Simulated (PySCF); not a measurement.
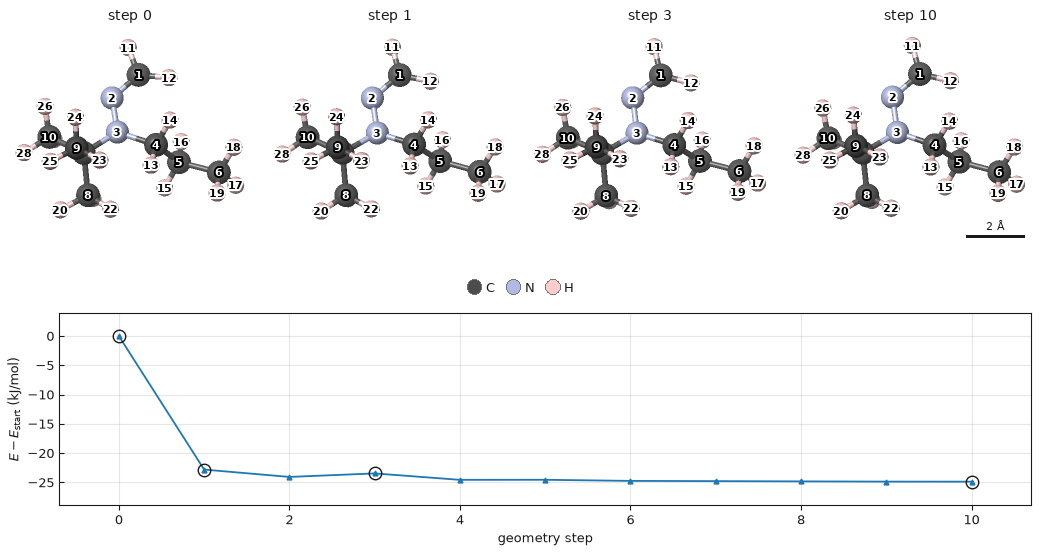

Frames of a relaxation of C8H18N2, marked on the history of the run. The picture is a ball-and-stick view, seen at a tilt.

The start comes from GFN2-xTB. Its atoms were then displaced at random by about 0.01 Å.

Computed with PBE0-D3(BJ)/def2-SVP geometry optimisation, gas phase (PySCF). 

Describe the path.

The atom that moves furthest after the best rigid fit is an H atom (0.22 Å). By element the largest moves are H 0.22 Å, C 0.12 Å, N 0.05 Å. Some distances before and after: C–N 1.500 → 1.444 Å, C–H 1.070 → 1.101 Å, C–N 1.448 → 1.477 Å, C–C 1.558 → 1.533 Å. Among the angles between lasting bonds that change: N–C–H 129.3° → 125.3°, H–C–H 109.2° → 105.8°, N–C–H 105.7° → 109.0°. The energy falls by 24.9 kJ/mol in 10 geometry steps. From step 0 to 1: an H atom moves most (0.17 Å), energy −22.8 kJ/mol. From step 1 to 3: an H atom moves most (0.14 Å), energy −0.66 kJ/mol. From step 3 to 10: an H atom moves most (0.10 Å), energy −1.41 kJ/mol.

| step | E − E(0), kJ/mol |
| --- | --- |
| 0 | 0.00 |
| 1 | -22.80 |
| 2 | -24.06 |
| 3 | -23.46 |
| 4 | -24.55 |
| 5 | -24.54 |
| 6 | -24.73 |
| 7 | -24.77 |
| 8 | -24.82 |
| 9 | -24.86 |
| 10 | -24.87 |

The PBE0-D3(BJ)/def2-SVP geometry optimisation behind this (28 atoms in its input) took 4.5 min on one thread of AMD EPYC 9R45, with a peak memory of 1 GiB. The host was shared, so the time is rough.
